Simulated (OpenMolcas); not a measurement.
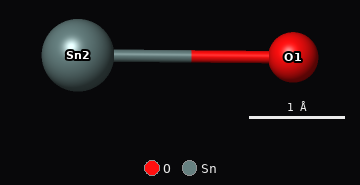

The input geometry (ball-and-stick view, seen on its broad side; atoms are numbered from 1 in the order of the input). Sticks mark near contacts.

## Run report: SnO, single-point calculation (part 1 of 2)

SnO (tin(ii) oxide), SMILES [O]=[Sn], computed with CASPT2/ANO-RCC-VDZP, DKH2 (OpenMolcas 26.06).

A bond length was changed on purpose from its optimised value.

### Input
```
&GATEWAY
 Coord
 2
 angstrom
 O        0.000000       0.000000      -0.461540
 Sn       0.000000       0.000000       1.810660
 Basis = ANO-RCC-VDZP
 Group = NoSym
 RICD

&SEWARD

&RASSCF
 FileOrb = $CurrDir/step2.RasOrb
 Spin = 1
 Nactel = 2 0 0
 Inactive = 28
 Ras2 = 2
 OrbListing = Nothing
 OrbAppear = Compact

&CASPT2
 Imaginary = 0.2
```

Run as:
```bash
export MOLCAS_MEM=1860
pymolcas step4.inp > step4.log
```

### Log
```
--- Start Module: gateway ---

                                              &GATEWAY

                       available to each process: 1.9 GB of memory, 1 thread

++    Symmetry information:
      ---------------------

                    Character Table for C1

                             E
                    a        1  x, y, xy, Rz, z, xz, Ry, yz, Rx, I
--

++    Basis set information:
      ----------------------

      Basis set label: O.ANO-RCC...3S2P1D.

      Electronic valence basis set:
      ------------------
      Associated Effective Charge   8.000000 au
      Associated Actual Charge      8.000000 au
      Nuclear Model: Point charge

      Shell  nPrim  nBasis  Cartesian Spherical Contaminant
         s      14       3        X
         p       9       2        X
         d       4       1                 X

      Basis set label: SN.ANO-RCC...6S5P3D1F.

      Electronic valence basis set:
      ------------------
      Associated Effective Charge  50.000000 au
      Associated Actual Charge     50.000000 au
      Nuclear Model: Point charge

      Shell  nPrim  nBasis  Cartesian Spherical Contaminant
         s      22       6        X
         p      19       5        X
         d      13       3                 X
         f       5       1                 X
--

++    Molecular structure info:
      -------------------------

                    ************************************************
                    **** Cartesian Coordinates / bohr, angstrom ****
                    ************************************************

     Center  Label                x              y              z                     x              y              z
        1      O1               0.000000       0.000000      -0.872184              0.000000       0.000000      -0.461540
        2      SN2              0.000000       0.000000       3.421652              0.000000       0.000000       1.810660
--

            Nuclear Potential Energy             93.15680143 au

--- Stop Module: gateway /rc=_RC_ALL_IS_WELL_ ---
--- Module gateway spent 6 seconds ---

--- Start Module: seward ---

                                              &SEWARD

                       available to each process: 1.9 GB of memory, 1 thread

               SEWARD will generate:
                  Multipole Moment integrals up to order  2
                  Kinetic Energy integrals
                  Nuclear Attraction integrals (point charge)
                  One-Electron Hamiltonian integrals
                  Velocity integrals
                  Relativistic Douglas-Kroll-Hess integrals:
                    - Parametrization         : EXP
                    - DKH order of Hamiltonian: 2
                    - DKH order of Properties : 0
                         - multipole moment operators
                         - electric potential operators
                         - contact operators
                  Orbital angular momentum around (  0.0000   0.0000   2.9163 )
                  Velocity quadrupole around (  0.0000   0.0000   2.9163 )
                  Atomic mean-field integrals
                  RI decomposed two-electron repulsion integrals stored Cholesky style
                   - acCD auxiliary basis
                   - CD Threshold:   1.00E-04

                   Integrals are discarded if absolute value <: 1.00E-14
                   Integral cutoff threshold is set to       <: 1.00E-16

            Nuclear Potential Energy             93.15680143 au

      Basis set specifications :
      Symmetry species         a
      Basis functions           57

--- Stop Module: seward /rc=_RC_ALL_IS_WELL_ ---
--- Module seward spent 2 seconds ---

--- Start Module: rasscf ---

                                              &RASSCF

                       available to each process: 1.9 GB of memory, 1 thread

      Header of the ONEINT file:
      --------------------------

      OrdInt status: non-squared

      Cartesian coordinates in angstrom:
      -----------------------------------------------------
      No.  Label        X            Y            Z
      -----------------------------------------------------
       1   O1         0.00000000   0.00000000  -0.46154000
       2   SN2        0.00000000   0.00000000   1.81066000
      -----------------------------------------------------
      Nuclear repulsion energy =   93.15680143

++    Wave function specifications:
      -----------------------------

      Number of closed shell electrons          56
      Number of electrons in active shells       2
      Max number of holes in RAS1 space          0
      Max nr of electrons in RAS3 space          0
      Number of inactive orbitals               28
      Number of active orbitals                  2
      Number of secondary orbitals              27
      Spin quantum number                      0.0
      State symmetry                             1
--

++    Orbital specifications:
      -----------------------

      Symmetry species                           1
                                                 a
      Frozen orbitals                            0
      Inactive orbitals                         28
      Active orbitals                            2
      RAS1 orbitals                              0
      RAS2 orbitals                              2
      RAS3 orbitals                              0
      Secondary orbitals                        27
      Deleted orbitals                           0
      Number of basis functions                 57
--

++    CI expansion specifications:
      ----------------------------

      Number of CSFs                             3
      Number of spin combinations                3
      Number of determinants                     4
      Number of root(s) required                 1
      Root chosen for geometry opt.              1
      CI root used                               1

      highest root included in the CI            1
      max. size of the explicit Hamiltonian      3
--

++    Optimization specifications:
      ----------------------------

      RASSCF algorithm: LK RI/DF
      Maximum number of macro iterations       200
      Maximum number of SX iterations          100
      Threshold for RASSCF energy            1.000E-08
      Threshold for max MO rotation          1.000E-01
      Threshold for max BLB element          1.000E-04
      Level shift parameter                  5.000E-01
      Make Quasi-Newton update
--

      The MO-coefficients are taken from the file:
      step2.RasOrb
      Title: RASSCF average (pseudo-natural) orbitals

      Total molecular charge    0.00

      ************************************************************************************************************************
      *                                            Wave function control section                                             *
      ************************************************************************************************************************

                                         RASSCF iterations: Energy and convergence statistics
                                         ----------------------------------------------------

          iter iter root      energy       change     param      element    value   shift minimum  type update hh:mm:ss
 Nr of preliminary CI iterations:   1
      Total energies have been shifted. Add                -6000.00 au
        1   1    9    1  -247.24647277    0.00E+00  -6.82E-02   26  44 1 -1.13E-01*  0.25   0.00    SX    NO    0:00:00
        2   1    9    1  -247.26734607   -2.09E-02* -5.03E-02   27  37 1 -9.32E-02*  0.14   0.00    SX    NO    0:00:00
        3   1    9    1  -247.26895413   -1.61E-03*  5.53E-02   26  32 1  7.64E-02*  0.25   0.00    SX    NO    0:00:00
        4   1    9    1  -247.27140111   -2.45E-03* -5.87E-02   27  37 1 -8.50E-02*  0.14   0.00    SX    NO    0:00:00
        5   1    9    1  -247.26924091    2.16E-03*  2.01E-02   28  38 1  8.30E-02*  0.25   0.47    LS   YES    0:00:00
        6   1    8    1  -247.27942632   -1.02E-02*  2.56E-02   26  32 1  3.66E-02*  0.21   1.55    SX   YES    0:00:00
        7   1    8    1  -247.28031948   -8.93E-04*  2.21E-02   27  37 1 -3.26E-02*  0.17   0.58    SX   YES    0:00:00
        8   1    8    1  -247.28081127   -4.92E-04*  2.06E-02   26  32 1  2.84E-02*  0.20   0.55    SX   YES    0:00:00
        9   1    8    1  -247.28131753   -5.06E-04* -1.93E-02   27  37 1 -2.72E-02*  0.17   0.57    SX   YES    0:00:00
       10   1    8    1  -247.28162414   -3.07E-04*  1.75E-02   26  32 1  2.37E-02*  0.20   0.54    SX   YES    0:00:00
       11   1    8    1  -247.28195161   -3.27E-04* -1.69E-02   27  37 1 -2.34E-02*  0.17   0.56    SX   YES    0:00:00
       12   1    8    1  -247.28215199   -2.00E-04*  1.52E-02   26  32 1  2.03E-02*  0.20   0.54    SX   YES    0:00:00
       13   1    8    1  -247.28237238   -2.20E-04*  1.49E-02   27  37 1 -2.06E-02*  0.17   0.55    SX   YES    0:00:00
       14   1    8    1  -247.28250549   -1.33E-04*  1.34E-02   26  32 1  1.77E-02*  0.19   0.53    SX   YES    0:00:00
       15   1    8    1  -247.28265717   -1.52E-04*  1.32E-02   27  37 1 -1.83E-02*  0.17   0.54    SX   YES    0:00:00
       16   1    8    1  -247.28274657   -8.94E-05*  1.19E-02   26  32 1  1.56E-02*  0.19   0.53    SX   YES    0:00:00
       17   1    8    1  -247.28285290   -1.06E-04* -1.18E-02   27  37 1 -1.64E-02*  0.17   0.54    SX   YES    0:00:00
       18   1    8    1  -247.28291359   -6.07E-05*  1.06E-02   27  37 1  1.40E-02*  0.19   0.52    SX   YES    0:00:00
       19   1    8    1  -247.28298941   -7.58E-05* -1.06E-02   27  37 1 -1.49E-02*  0.17   0.53    SX   YES    0:00:00
       20   1    8    1  -247.28303107   -4.17E-05*  9.53E-03   27  37 1  1.30E-02*  0.19   0.52    SX   YES    0:00:00
       21   1    8    1  -247.28308606   -5.50E-05* -9.63E-03   27  37 1 -1.36E-02*  0.17   0.53    SX   YES    0:00:00
       22   1    8    1  -247.28311498   -2.89E-05*  8.63E-03   27  37 1  1.22E-02*  0.19   0.51    SX   YES    0:00:00
       23   1    8    1  -247.28315557   -4.06E-05*  8.75E-03   28  38 1 -1.25E-02*  0.17   0.52    SX   YES    0:00:00
       24   1    8    1  -247.28317588   -2.03E-05*  7.86E-03   27  37 1  1.14E-02*  0.18   0.51    SX   YES    0:00:00
       25   1    8    1  -247.28320637   -3.05E-05*  8.00E-03   28  38 1 -1.16E-02*  0.17   0.52    SX   YES    0:00:00
       26   1    8    1  -247.28322083   -1.45E-05*  7.21E-03   27  37 1  1.07E-02*  0.18   0.51    SX   YES    0:00:00
       27   1    8    1  -247.28324414   -2.33E-05*  7.35E-03   28  38 1 -1.08E-02*  0.17   0.52    SX   YES    0:00:00
       28   1    8    1  -247.28325456   -1.04E-05*  6.65E-03   27  37 1  1.01E-02*  0.18   0.51    SX   YES    0:00:00
       29   1    8    1  -247.28327271   -1.81E-05* -6.79E-03   28  38 1 -1.01E-02*  0.17   0.52    SX   YES    0:00:00
       30   1    8    1  -247.28328033   -7.62E-06*  6.17E-03   27  37 1  9.59E-03*  0.18   0.51    SX   YES    0:00:00
       31   1    8    1  -247.28329468   -1.43E-05*  6.31E-03   28  38 1 -9.54E-03*  0.17   0.51    SX   YES    0:00:00
       32   1    8    1  -247.28330033   -5.65E-06*  5.76E-03   27  37 1  9.10E-03*  0.18   0.51    SX   YES    0:00:00
       33   1    8    1  -247.28331190   -1.16E-05* -5.89E-03   28  38 1 -9.01E-03*  0.17   0.51    SX   YES    0:00:00
       34   1    8    1  -247.28331615   -4.25E-06*  5.41E-03   27  37 1  8.66E-03*  0.18   0.50    SX   YES    0:00:00
       35   1    8    1  -247.28332562   -9.47E-06* -5.52E-03   28  38 1 -8.54E-03*  0.17   0.51    SX   YES    0:00:00
       36   1    8    1  -247.28332887   -3.24E-06*  5.10E-03   27  37 1  8.27E-03*  0.18   0.50    SX   YES    0:00:00
       37   1    8    1  -247.28333673   -7.87E-06*  5.20E-03   28  38 1 -8.13E-03*  0.17   0.51    SX   YES    0:00:00
       38   1    8    1  -247.28333924   -2.51E-06*  4.83E-03   27  37 1  7.92E-03*  0.18   0.50    SX   YES    0:00:00
       39   1    8    1  -247.28334586   -6.62E-06*  4.93E-03   28  38 1 -7.76E-03*  0.17   0.51    SX   YES    0:00:00
       40   1    8    1  -247.28334783   -1.96E-06*  4.60E-03   27  37 1  7.60E-03*  0.18   0.50    SX   YES    0:00:00
       41   1    8    1  -247.28335347   -5.65E-06* -4.69E-03   28  38 1 -7.43E-03*  0.17   0.51    SX   YES    0:00:00
       42   1    8    1  -247.28335502   -1.55E-06*  4.39E-03   27  37 1  7.32E-03*  0.18   0.50    SX   YES    0:00:00
       43   1    8    1  -247.28335989   -4.87E-06* -4.47E-03   27  37 1 -7.15E-03*  0.17   0.51    SX   YES    0:00:00
       44   1    8    1  -247.28336112   -1.24E-06*  4.21E-03   27  37 1  7.06E-03*  0.18   0.50    SX   YES    0:00:00
       45   1    8    1  -247.28336536   -4.24E-06*  4.29E-03   27  37 1 -6.90E-03*  0.17   0.51    SX   YES    0:00:00
       46   1    8    1  -247.28336635   -9.92E-07*  4.05E-03   27  37 1  6.82E-03*  0.18   0.50    SX   YES    0:00:00
       47   1    8    1  -247.28337008   -3.72E-06*  4.12E-03   27  37 1 -6.67E-03*  0.17   0.51    SX   YES    0:00:00
       48   1    8    1  -247.28337088   -8.01E-07*  3.91E-03   27  37 1  6.61E-03*  0.18   0.50    SX   YES    0:00:00
       49   1    8    1  -247.28337417   -3.29E-06*  3.97E-03   27  37 1 -6.47E-03*  0.17   0.51    SX   YES    0:00:00
       50   1    8    1  -247.28337482   -6.48E-07*  3.78E-03   27  37 1  6.41E-03*  0.18   0.50    SX   YES    0:00:00
       51   1    8    1  -247.28337776   -2.94E-06* -3.84E-03   27  37 1 -6.28E-03*  0.17   0.51    SX   YES    0:00:00
       52   1    8    1  -247.28337828   -5.24E-07*  3.66E-03   27  37 1  6.23E-03*  0.18   0.50    SX   YES    0:00:00
       53   1    8    1  -247.28338092   -2.64E-06*  3.72E-03   27  37 1 -6.11E-03*  0.17   0.51    SX   YES    0:00:00
       54   1    8    1  -247.28338134   -4.23E-07*  3.56E-03   27  37 1  6.07E-03*  0.18   0.50    SX   YES    0:00:00
       55   1    8    1  -247.28338372   -2.38E-06*  3.62E-03   27  37 1 -5.95E-03*  0.17   0.51    SX   YES    0:00:00
       56   1    8    1  -247.28338406   -3.39E-07*  3.46E-03   27  37 1  5.92E-03*  0.18   0.50    SX   YES    0:00:00
       57   1    8    1  -247.28338622   -2.16E-06*  3.52E-03   27  37 1 -5.81E-03*  0.17   0.51    SX   YES    0:00:00
       58   1    8    1  -247.28338649   -2.69E-07*  3.39E-03   27  37 1  5.78E-03*  0.18   0.50    SX   YES    0:00:00
       59   1    8    1  -247.28338846   -1.97E-06* -3.43E-03   27  37 1 -5.68E-03*  0.17   0.51    SX   YES    0:00:00
       60   1    8    1  -247.28338867   -2.09E-07*  3.32E-03   27  37 1  5.66E-03*  0.18   0.50    SX   YES    0:00:00
       61   1    8    1  -247.28339047   -1.80E-06*  3.35E-03   27  37 1 -5.56E-03*  0.17   0.51    SX   YES    0:00:00
       62   1    8    1  -247.28339063   -1.59E-07*  3.26E-03   27  37 1  5.54E-03*  0.18   0.50    SX   YES    0:00:00
       63   1    8    1  -247.28339229   -1.66E-06* -3.28E-03   27  37 1 -5.45E-03*  0.17   0.50    SX   YES    0:00:00
       64   1    8    1  -247.28339241   -1.15E-07* -3.20E-03   27  37 1  5.43E-03*  0.18   0.50    SX   YES    0:00:00
       65   1    8    1  -247.28339394   -1.53E-06* -3.22E-03   27  37 1 -5.35E-03*  0.17   0.50    SX   YES    0:00:00
       66   1    8    1  -247.28339402   -7.81E-08*  3.15E-03   27  37 1  5.33E-03*  0.18   0.50    SX   YES    0:00:00
       67   1    8    1  -247.28339544   -1.42E-06*  3.16E-03   27  37 1 -5.25E-03*  0.17   0.50    SX   YES    0:00:00
       68   1    8    1  -247.28339548   -4.59E-08* -3.10E-03   27  37 1  5.24E-03*  0.18   0.50    SX   YES    0:00:00
       69   1    8    1  -247.28339680   -1.32E-06* -3.10E-03   27  37 1 -5.16E-03*  0.17   0.50    SX   YES    0:00:00
       70   1    8    1  -247.28339682   -1.78E-08* -3.05E-03   27  37 1  5.15E-03*  0.18   0.50    SX   YES    0:00:00
       71   1    8    1  -247.28339806   -1.23E-06*  3.05E-03   27  37 1 -5.08E-03*  0.17   0.50    SX   YES    0:00:00
       72   1    8    1  -247.28339805    6.67E-09   2.11E-03   27  37 1  5.07E-03*  0.18   0.50    SX   YES    0:00:00
       73   1    7    1  -247.28343028   -3.22E-05* -6.21E-04   27  37 1 -2.01E-03*  0.17   0.72    QN   YES    0:00:00
       74   1    4    1  -247.28343627   -5.99E-06*  2.11E-05   26  32 1  1.66E-05   0.17   1.00    QN   YES    0:00:00
       75   1    4    1  -247.28343627   -6.12E-10   3.80E-05   28  31 1  6.64E-06   0.17   2.50    QN   YES    0:00:00
      Convergence after 75 iterations
       76   1    4    1  -247.28343627   -8.08E-10   3.80E-05   28  31 1  7.69E-06   0.17   2.50    QN   YES    0:00:00

      ************************************************************************************************************************
                                                      Wave function printout:
                       occupation of active orbitals, and spin coupling of open shells (u,d: Spin up or down)
      ************************************************************************************************************************

      Note: transformation to natural orbitals
      has been made, which may change the order of the CSFs.

      printout of CI-coefficients larger than  0.05 for root  1
      energy=   -6247.283436
      conf/sym  11     Coeff  Weight
             1  20   0.99166 0.98338
             3  02  -0.12892 0.01662

      Natural orbitals and occupation numbers for root  1
      sym 1:   1.966760   0.033240
```

Timing: the OpenMolcas run behind this (2 atoms in its input) needed 16 s of wall time on one thread of Arm Neoverse V1. The host was shared, so the time is rough.
